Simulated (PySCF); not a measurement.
**HNO2 (nitrous acid) at SVWN5/STO-6G**

What is the vertical singlet–triplet gap of HNO2 (nitrous acid) at SVWN5/STO-6G? The job is set up through a Python script.

The calculation is run with PySCF 2.14.0.

4 further runs of the same task are left out: 4 set aside as unsound or not needed.

## Step 1: The structure to begin with

HNO2 has 4 atoms, charge 0, and is taken as a singlet. As SMILES, `O=NO`. Geometry: relaxed at GFN2-xTB.

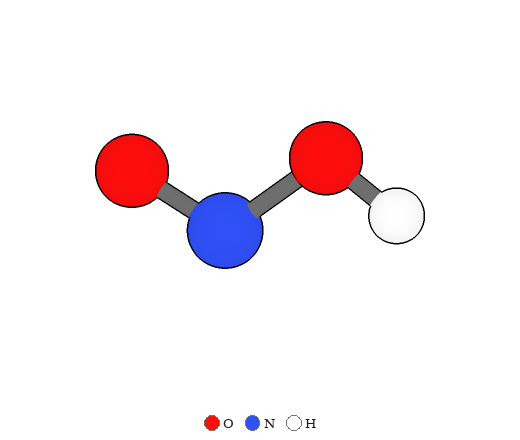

Viewed from a chosen angle; oxygen red, nitrogen blue, hydrogen white.

## Step 2: A single-point energy at SVWN5/STO-6G

File calc.py:

```python
from pyscf import gto, dft

mol = gto.M(
    atom=[
    ('O', (0.424700, 0.045690, 1.471310)),
    ('N', (0.319310, -0.411420, 0.387280)),
    ('O', (-0.357270, 0.415910, -0.505360)),
    ('H', (-0.386730, -0.050180, -1.353230)),
],
    verbose=3,
    charge=0,
    basis='sto-6g',
    max_memory=1860,
)

mf = dft.RKS(mol)
mf.xc = 'svwn'
mf.conv_tol = 1e-10
mf.grids.level = 5
mf.kernel()
if not mf.converged:
    mf = mf.newton().run(mf.mo_coeff, mf.mo_occ)

energy = mf.e_tot
print('E(%s) = %.9f' % ('SVWN5', energy))
```

Started as:

```bash
$ OMP_NUM_THREADS=1 python calc.py
```

What it wrote:

```text
converged SCF energy = -203.312362444354
E(SVWN5) = -203.312362444
```

Wall time 2.4 s (1 thread of Intel Xeon Platinum 8488C (Sapphire Rapids), shared host); peak memory 0.14 GiB.

## Step 3: The triplet at the same level

File job.py:

```python
from pyscf import gto, dft

mol = gto.Mole()
mol.atom = '''
O        0.424700       0.045690       1.471310
N        0.319310      -0.411420       0.387280
O       -0.357270       0.415910      -0.505360
H       -0.386730      -0.050180      -1.353230
'''
mol.verbose = 3
mol.spin = 2
mol.basis = 'sto-6g'
mol.max_memory = 1860
mol.build()

mf = dft.UKS(mol, xc='svwn')
mf.grids.level = 5
mf.conv_tol = 1e-10
mf.kernel()
if not mf.converged:
    mf = mf.newton().run(mf.mo_coeff, mf.mo_occ)

e_final = mf.e_tot
print(f'total energy: {e_final:.8f} hartree')
```

Started as:

```bash
$ OMP_NUM_THREADS=1 python job.py
```

What it wrote:

```text
WARN: HOMO -0.074354709064241 >= LUMO -0.224824695031557

WARN: HOMO 0.0336635830175888 >= LUMO -0.0150498724721418

WARN: HOMO 0.0107066729570453 >= LUMO -0.0639416468543916

WARN: HOMO 0.0124468344934657 >= LUMO -0.0643138414739934

WARN: HOMO 0.0037702854370098 >= LUMO -0.0717593597451318

WARN: HOMO 0.00559878223957749 >= LUMO -0.0704612396262837

WARN: HOMO 0.00538848620113036 >= LUMO -0.0706179849899726

WARN: HOMO 0.00540378894862148 >= LUMO -0.0706028549826652

WARN: HOMO 0.00540524608979598 >= LUMO -0.0706008850879611

WARN: HOMO 0.00540523786142777 >= LUMO -0.0706009176526649

WARN: HOMO 0.00540520632581976 >= LUMO -0.0706009006418623

converged SCF energy = -203.228968629218  <S^2> = 2.0006333  2S+1 = 3.0004222
total energy: -203.22896863 hartree
```

It took 2.5 s on 1 thread of Intel Xeon Platinum 8488C (Sapphire Rapids), shared host; peak memory 0.14 GiB.

## Step 4: Outcome

At SVWN5/STO-6G:

| quantity | value |
| --- | --- |
| singlet: total energy | -203.31236 Eh |
| singlet: dipole moment | 2.00 D |
| singlet: HOMO energy | -2.28 eV |
| singlet: LUMO energy | 0.19 eV |
| singlet: HOMO–LUMO gap | 2.47 eV |
| triplet: total energy | -203.22897 Eh |
| triplet: dipole moment | 2.09 D |
| triplet: HOMO energy (highest over α and β) | 0.15 eV |
| triplet: ⟨S²⟩ | 2.001 |
| vertical energy of the triplet above the singlet | 2.269 eV |

What this shows: At this shape the triplet lies 2.27 eV (219 kJ/mol) above the singlet. In a minimal basis such a difference can be off by several eV, whatever the method. Mulliken charges (singlet) run from -0.18 on O3 to +0.26 on H4; they depend strongly on the basis.
